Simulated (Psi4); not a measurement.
## Single-point calculation of CH4GeOS

System: CH4GeOS, SMILES C[S][Ge][OH].
Method: MP2/def2-QZVPP, RHF (Psi4 1.11).

The geometry was optimised with PBE0/def2-TZVP.

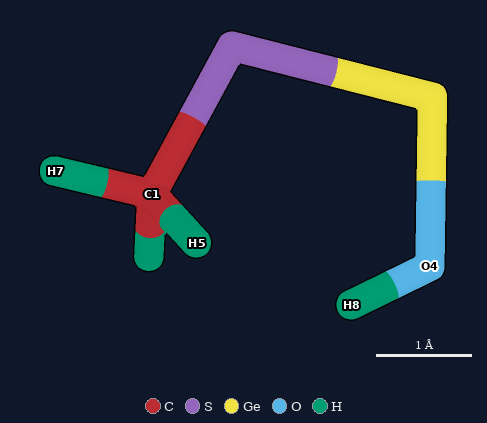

The structure as given in the input (stick view, seen at a tilt; atoms are numbered from 1 in the order of the input). Sticks mark near contacts. Bond lengths as drawn: C–H 1.09 Å, C–S 1.81 Å, Ge–O 1.79 Å, Ge–S 2.25 Å and H–O 0.96 Å.

### Input file (job.in)
```
memory 4400 mb

molecule geom {
  0 1
  C     -0.717546     0.805554    -0.073786
  S      0.826339     1.181884     0.794370
  Ge     2.089418    -0.681890     0.693975
  O      1.025869    -1.788749    -0.221939
  H     -1.260730    -0.004343     0.415629
  H     -0.534470     0.561502    -1.121386
  H     -1.337310     1.700886    -0.037158
  H      0.172144    -1.445791    -0.500989
  symmetry c1
}

set basis def2-QZVPP
set scf_type df
set num_frozen_docc 16

energy_value, wavefunction = energy('mp2', return_wfn=True)
```

Machine: 2 threads of Intel Xeon (Granite Rapids), 32 GiB of memory available, shared host.

Launched with:
```bash
psi4 job.in job.out -n 2
```

### What the program printed
```
Psi4 1.11 release

   => Loading Basis Set <=

    Name: DEF2-QZVPP
    Role: ORBITAL
    Keyword: BASIS

         ---------------------------------------------------------
                                   SCF
                              RHF Reference
                        2 Threads,   4196 MiB Core
         ---------------------------------------------------------

  ==> Geometry <==

    Molecular point group: c1
    Full point group: C1

    Geometry (in Angstrom), charge = 0, multiplicity = 1:

       Center              X                  Y                   Z               Mass
    ------------   -----------------  -----------------  -----------------  -----------------
         C           -2.063886885209     1.028470050654    -0.588638194710    12.000000000000
         S           -0.520001885209     1.404800050654     0.279517805290    31.972071174400
         GE           0.743077114791    -0.458973949346     0.179122805290    73.921177761000
         O           -0.320471885209    -1.565832949346    -0.736791194710    15.994914619570
         H           -2.607070885209     0.218573050654    -0.099223194710     1.007825032230
         H           -1.880810885209     0.784418050654    -1.636238194710     1.007825032230
         H           -2.683650885209     1.923802050654    -0.552010194710     1.007825032230
         H           -1.174196885209    -1.222874949346    -1.015841194710     1.007825032230

  Running in c1 symmetry.

  Rotational constants: A =      0.21587  B =      0.08302  C =      0.06066 [cm^-1]
  Rotational constants: A =   6471.67334  B =   2488.83145  C =   1818.46958 [MHz]
  Nuclear repulsion =  338.939301478246477

  Charge       = 0
  Multiplicity = 1
  Electrons    = 66
  Nalpha       = 33
  Nbeta        = 33

  ==> Algorithm <==

  SCF Algorithm Type is DF.
  DIIS enabled.
  MOM disabled.
  Fractional occupation disabled.
  Guess Type is SAD.
  Energy threshold   = 1.00e-08
  Density threshold  = 1.00e-08
  Integral threshold = 1.00e-12

  ==> Primary Basis <==

  Basis Set: DEF2-QZVPP
    Blend: DEF2-QZVPP
    Number of shells: 123
    Number of basis functions: 393
    Number of Cartesian functions: 481
    Spherical Harmonics?: true
    Max angular momentum: 4

   => Loading Basis Set <=

    Name: (DEF2-QZVPP AUX)
    Role: JKFIT
    Keyword: DF_BASIS_SCF

  ==> Integral Setup <==

  DFHelper Memory: AOs need 0.699 GiB; user supplied 3.073 GiB.
  SCF_SUBTYPE=INCORE selected. In-core MEM_DF algorithm will be used.
  Using in-core AOs.

  ==> MemDFJK: Density-Fitted J/K Matrices <==

    J tasked:                   Yes
    K tasked:                   Yes
    wK tasked:                   No
    Memory [MiB]:              3147
    Algorithm:                 Core
    Schwarz Cutoff:           1E-12
    Mask sparsity (%):       7.7579
    Fitting Condition:        1E-10

   => Auxiliary Basis Set <=

  Basis Set: (DEF2-QZVPP AUX)
    Blend: DEF2-UNIVERSAL-JKFIT
    Number of shells: 172
    Number of basis functions: 618
    Number of Cartesian functions: 788
    Spherical Harmonics?: true
    Max angular momentum: 5

  Minimum eigenvalue in the overlap matrix is 9.9416085970E-05.
  Reciprocal condition number of the overlap matrix is 1.0714573946E-05.
    Using symmetric orthogonalization.

  ==> Pre-Iterations <==

  SCF Guess: Superposition of Atomic Densities via on-the-fly atomic UHF (no occupation information).

   -------------------------
    Irrep   Nso     Nmo
   -------------------------
     A        393     393
   -------------------------
    Total     393     393
   -------------------------

  ==> Iterations <==

                           Total Energy        Delta E     RMS |[F,P]|

   @DF-RHF iter SAD: -2583.24462772214883   -2.58324e+03   0.00000e+00
   @DF-RHF iter   1: -2586.64545774958378   -3.40083e+00   7.99288e-03 ADIIS/DIIS
   @DF-RHF iter   2: -2587.06907493396102   -4.23617e-01   7.70104e-03 ADIIS/DIIS
   @DF-RHF iter   3: -2588.11532074594425   -1.04625e+00   2.77244e-04 ADIIS/DIIS
   @DF-RHF iter   4: -2588.12208969997801   -6.76895e-03   1.01806e-04 ADIIS/DIIS
   @DF-RHF iter   5: -2588.12320443319595   -1.11473e-03   3.91582e-05 DIIS
   @DF-RHF iter   6: -2588.12341062871610   -2.06196e-04   1.32552e-05 DIIS
   @DF-RHF iter   7: -2588.12346295496855   -5.23263e-05   6.51055e-06 DIIS
   @DF-RHF iter   8: -2588.12347398762358   -1.10327e-05   2.56854e-06 DIIS
   @DF-RHF iter   9: -2588.12347650914217   -2.52152e-06   6.94128e-07 DIIS
   @DF-RHF iter  10: -2588.12347668398297   -1.74841e-07   1.50325e-07 DIIS
   @DF-RHF iter  11: -2588.12347668966640   -5.68343e-09   3.35794e-08 DIIS
   @DF-RHF iter  12: -2588.12347668998609   -3.19687e-10   1.09561e-08 DIIS
   @DF-RHF iter  13: -2588.12347669001747   -3.13776e-11   2.96607e-09 DIIS
  Energy and wave function converged.

  ==> Post-Iterations <==

    Orbital Energies [Eh]
    ---------------------

    Doubly Occupied:

       1A   -405.257811     2A    -91.945519     3A    -52.161908
       4A    -46.249192     5A    -46.248191     6A    -46.247430
       7A    -20.560022     8A    -11.268652     9A     -8.948372
      10A     -7.205640    11A     -6.629665    12A     -6.628786
      13A     -6.628448    14A     -5.180756    15A     -5.177261
      16A     -5.174436    17A     -1.658729    18A     -1.655533
      19A     -1.653304    20A     -1.651517    21A     -1.646605
      22A     -1.320798    23A     -1.039203    24A     -0.864691
      25A     -0.712678    26A     -0.631032    27A     -0.605406
      28A     -0.566499    29A     -0.523106    30A     -0.513175
      31A     -0.437435    32A     -0.367087    33A     -0.349599

    Virtual:

      34A      0.036293    35A      0.081125    36A      0.108908
      37A      0.139088    38A      0.147277    39A      0.160684
      40A      0.161482    41A      0.178781    42A      0.217395
      43A      0.221589    44A      0.231587    45A      0.242061
      46A      0.252179    47A      0.259874    48A      0.298585
      49A      0.316663    50A      0.344284    51A      0.348425
      52A      0.358889    53A      0.375960    54A      0.386142
      55A      0.408892    56A      0.444253    57A      0.445672
      58A      0.449802    59A      0.458527    60A      0.481692
      61A      0.486869    62A      0.511408    63A      0.531907
      64A      0.568576    65A      0.578599    66A      0.587364
      67A      0.612714    68A      0.635579    69A      0.671407
      70A      0.681963    71A      0.722492    72A      0.734446
      73A      0.761428    74A      0.788532    75A      0.801590
      76A      0.836621    77A      0.837230    78A      0.863260
      79A      0.872849    80A      0.877464    81A      0.921290
      82A      0.936873    83A      0.951318    84A      0.973369
      85A      0.975059    86A      0.997089    87A      1.004675
      88A      1.035122    89A      1.051798    90A      1.076855
      91A      1.104373    92A      1.106281    93A      1.114771
      94A      1.130932    95A      1.132725    96A      1.163997
      97A      1.164598    98A      1.175786    99A      1.198505
     100A      1.200918   101A      1.222319   102A      1.249206
     103A      1.268890   104A      1.280835   105A      1.282326
     106A      1.310260   107A      1.315724   108A      1.330620
     109A      1.354030   110A      1.388494   111A      1.393921
     112A      1.415525   113A      1.455213   114A      1.500174
     115A      1.501423   116A      1.534283   117A      1.559666
     118A      1.582238   119A      1.583120   120A      1.609319
     121A      1.616326   122A      1.679764   123A      1.700023
     124A      1.722884   125A      1.754954   126A      1.767770
     127A      1.787845   128A      1.847470   129A      1.879598
     130A      1.922423   131A      2.021298   132A      2.033199
     133A      2.057741   134A      2.060883   135A      2.098123
     136A      2.132643   137A      2.143252   138A      2.163791
     139A      2.169626   140A      2.184087   141A      2.193963
     142A      2.207481   143A      2.225408   144A      2.244365
     145A      2.266651   146A      2.274344   147A      2.288907
     148A      2.327426   149A      2.369097   150A      2.371144
     151A      2.372969   152A      2.378695   153A      2.405488
     154A      2.412452   155A      2.427327   156A      2.482422
     157A      2.516094   158A      2.528560   159A      2.540345
     160A      2.545077   161A      2.588743   162A      2.622774
     163A      2.643928   164A      2.653205   165A      2.670127
     166A      2.710485   167A      2.740786   168A      2.768605
     169A      2.796820   170A      2.805418   171A      2.813955
     172A      2.858348   173A      2.881107   174A      2.907410
     175A      2.971822   176A      2.992749   177A      3.005931
     178A      3.012437   179A      3.015716   180A      3.043571
     181A      3.104804   182A      3.138611   183A      3.145341
     184A      3.165290   185A      3.193290   186A      3.221546
     187A      3.237750   188A      3.246755   189A      3.285832
     190A      3.322319   191A      3.357268   192A      3.362865
     193A      3.425444   194A      3.472301   195A      3.488232
     196A      3.490503   197A      3.551905   198A      3.580224
     199A      3.596507   200A      3.620583   201A      3.676862
     202A      3.688404   203A      3.696834   204A      3.730973
     205A      3.733057   206A      3.742858   207A      3.799933
     208A      3.803339   209A      3.813087   210A      3.864554
     211A      3.884151   212A      3.908526   213A      3.954582
     214A      3.956314   215A      3.985833   216A      4.050173
     217A      4.082198   218A      4.113381   219A      4.120859
     220A      4.125785   221A      4.174183   222A      4.203817
     223A      4.237363   224A      4.251391   225A      4.261930
     226A      4.267133   227A      4.376741   228A      4.392124
     229A      4.442568   230A      4.509135   231A      4.530711
     232A      4.607698   233A      4.628040   234A      4.660027
     235A      4.708977   236A      4.817031   237A      4.827449
     238A      4.881414   239A      4.992052   240A      5.130560
     241A      5.230445   242A      5.444449   243A      5.645883
     244A      5.656489   245A      5.710054   246A      5.731770
     247A      5.924450   248A      5.972400   249A      6.040458
     250A      6.109951   251A      6.133340   252A      6.145875
     253A      6.159139   254A      6.210375   255A      6.216808
     256A      6.245098   257A      6.245169   258A      6.305563
     259A      6.379104   260A      6.405720   261A      6.468329
     262A      6.479231   263A      6.520641   264A      6.542404
     265A      6.612293   266A      6.700664   267A      6.727165
     268A      6.829205   269A      6.895547   270A      6.919808
     271A      6.932152   272A      6.999618   273A      7.033729
     274A      7.148694   275A      7.154714   276A      7.360174
     277A      7.360538   278A      7.479161   279A      7.503459
     280A      7.509847   281A      7.526390   282A      7.532186
     283A      7.571248   284A      7.590426   285A      7.605462
     286A      7.701669   287A      7.702578   288A      7.712307
     289A      7.757598   290A      7.763359   291A      7.772138
     292A      7.814783   293A      7.830515   294A      7.872094
     295A      7.876460   296A      7.967083   297A      7.985051
     298A      7.992917   299A      8.018683   300A      8.066554
     301A      8.079766   302A      8.109542   303A      8.130171
     304A      8.197997   305A      8.224865   306A      8.329386
     307A      8.438058   308A      8.475154   309A      8.495640
     310A      8.620343   311A      8.658642   312A      8.661042
     313A      8.705847   314A      8.707294   315A      8.748913
     316A      8.750767   317A      8.766055   318A      8.789835
     319A      8.873158   320A      8.881544   321A      8.996848
     322A      9.067606   323A      9.070098   324A      9.150350
     325A      9.203618   326A      9.218118   327A      9.255784
     328A      9.272879   329A      9.381942   330A      9.437521
     331A      9.458056   332A      9.477450   333A      9.512928
     334A      9.532038   335A      9.665525   336A      9.719758
     337A      9.906366   338A      9.992817   339A     10.104205
     340A     10.143022   341A     10.196506   342A     10.219043
     343A     10.261040   344A     10.455706   345A     10.631743
     346A     10.653810   347A     10.674750   348A     10.723667
     349A     10.905450   350A     10.964636   351A     11.384243
     352A     11.562451   353A     11.744228   354A     11.758136
     355A     11.803315   356A     12.019201   357A     12.116517
     358A     12.327127   359A     12.361734   360A     12.474847
     361A     12.589891   362A     12.791016   363A     12.926119
     364A     13.078688   365A     13.575753   366A     14.451387
     367A     14.557478   368A     14.618310   369A     17.259242
     370A     19.485164   371A     25.524937   372A     25.571260
     373A     25.580938   374A     25.590738   375A     25.616958
     376A     25.633823   377A     25.712460   378A     25.787925
     379A     29.783412   380A     30.033936   381A     30.242936
     382A     30.508601   383A     49.246333   384A     64.050694
     385A     85.868368   386A    150.420666   387A    201.567134
     388A    202.604020   389A    204.655726   390A    213.384857
     391A    256.354487   392A    455.666440   393A   1271.488938

    Final Occupation by Irrep:
              A
    DOCC [    33 ]
    NA   [    33 ]
    NB   [    33 ]

  @DF-RHF Final Energy: -2588.12347669001747

   => Energetics <=

    Nuclear Repulsion Energy =            338.9393014782464775
    One-Electron Energy =               -4278.7085826010634264
    Two-Electron Energy =                1351.6458044327994230
    Total Energy =                      -2588.1234766900179238

Computation Completed

Properties will be evaluated at   0.000000,   0.000000,   0.000000 [a0]

Properties computed using the SCF density matrix

 Multipole Moments:

 ------------------------------------------------------------------------------------
     Multipole            Electronic (a.u.)      Nuclear  (a.u.)        Total (a.u.)
 ------------------------------------------------------------------------------------

 L = 1.  Multiply by 2.5417464519 to convert [e a0] to [Debye]
 Dipole X            :         14.1625983          -14.8048485           -0.6422502
 Dipole Y            :         -5.7955142            5.9294113            0.1338971
 Dipole Z            :          4.5171767           -4.7720438           -0.2548671
 Magnitude           :                                                    0.7038260

 ------------------------------------------------------------------------------------

	total time  =          6 seconds =       0.10 minutes

  //>>>>>>>>>>>>>>>>>>>>>>>>>>>>>>>>>>>//
  //               DFMP2               //
  //<<<<<<<<<<<<<<<<<<<<<<<<<<<<<<<<<<<//

   => Loading Basis Set <=

    Name: (DEF2-QZVPP AUX)
    Role: RIFIT
    Keyword: DF_BASIS_MP2

	 --------------------------------------------------------
	                          DF-MP2
	      2nd-Order Density-Fitted Moller-Plesset Theory
	              RMP2 Wavefunction,   2 Threads

	 --------------------------------------------------------

   => Auxiliary Basis Set <=

  Basis Set: (DEF2-QZVPP AUX)
    Blend: DEF2-QZVPP-RI
    Number of shells: 229
    Number of basis functions: 971
    Number of Cartesian functions: 1331
    Spherical Harmonics?: true
    Max angular momentum: 6

	 --------------------------------------------------------
	                 NBF =   393, NAUX =   971
	 --------------------------------------------------------
	   CLASS    FOCC     OCC    AOCC    AVIR     VIR    FVIR
	   PAIRS      16      33      17     360     360       0
	 --------------------------------------------------------

	-----------------------------------------------------------
	 ==================> DF-MP2 Energies <====================
	-----------------------------------------------------------
	 Reference Energy          =   -2588.1234766900174691 [Eh]
	 Singles Energy            =      -0.0000000000000000 [Eh]
	 Same-Spin Energy          =      -0.3237174907716087 [Eh]
	 Opposite-Spin Energy      =      -0.8157443593524136 [Eh]
	 Correlation Energy        =      -1.1394618501240223 [Eh]
	 Total Energy              =   -2589.2629385401414766 [Eh]
	-----------------------------------------------------------
	 ================> DF-SCS-MP2 Energies <==================
	-----------------------------------------------------------
	 SCS Same-Spin Scale       =       0.3333333333333333 [-]
	 SCS Opposite-Spin Scale   =       1.2000000000000000 [-]
	 SCS Same-Spin Energy      =      -0.1079058302572029 [Eh]
	 SCS Opposite-Spin Energy  =      -0.9788932312228963 [Eh]
	 SCS Correlation Energy    =      -1.0867990614800993 [Eh]
	 SCS Total Energy          =   -2589.2102757514976474 [Eh]
	-----------------------------------------------------------

	total time  =          3 seconds =       0.05 minutes

    Psi4 run time: 0:00:08.94
```

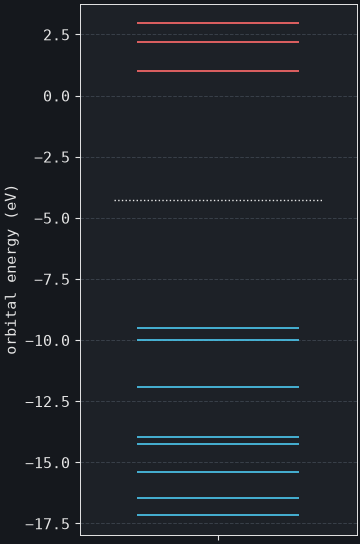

Orbital energies near the frontier (SCF reference); the dotted line parts filled from empty levels, and levels within 0.02 eV of each other stand side by side. Highest filled −9.51 eV, lowest empty 0.99 eV, 10.50 eV apart.

### Key numbers

- outcome: converged
- total energy: −2589.262939 hartree
- SCF energy: −2588.123477 hartree
- MP2 energy: −2589.262939 hartree
- correlation energy: −1.139462 hartree
- basis functions: 393
- HOMO of the SCF reference: −9.51 eV
- LUMO of the SCF reference: 0.99 eV
- wall time: 9.9 s (CPU time 22 s)
- peak memory: 1.6 GiB
